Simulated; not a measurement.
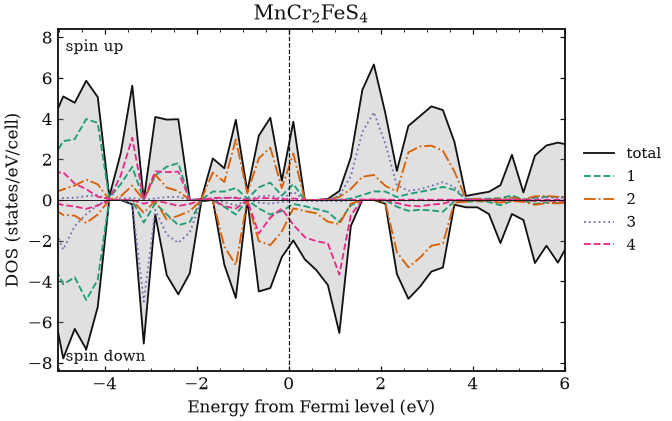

Density of states. Energies are counted from the Fermi level. The partial curves are projected on Löwdin-orthogonalised atomic shells. Spin-down states are drawn negative.

System: MnCr2FeS4, space group I-42m, 8 atoms in the cell.

DFT with r2SCAN, PAW plane waves, spin-polarised, 5×5×5 k mesh, 500 eV cutoff.

Assign each number in the legend. The candidates: Cr 3d, Fe 3d, Mn 3d, S 3p.

1 is S 3p; 2 is Cr 3d; 3 is Mn 3d; 4 is Fe 3d.

Metal or insulator, and how many states lie at the Fermi level?

It is a metal. The density of states at the Fermi level is about 4.8 per eV and cell (mean within 0.25 eV), or 0.6 per atom.

This magnetic state lies 87 meV an atom above the lowest one found. The structure was built from a prototype or by substitution, so it need not be a known phase. The cell is at 5 GPa in this functional.

Time and hardware: the run behind this (8 atoms in its input) took 2.8 min of wall time on one thread (processor not recorded). The program was a development build.
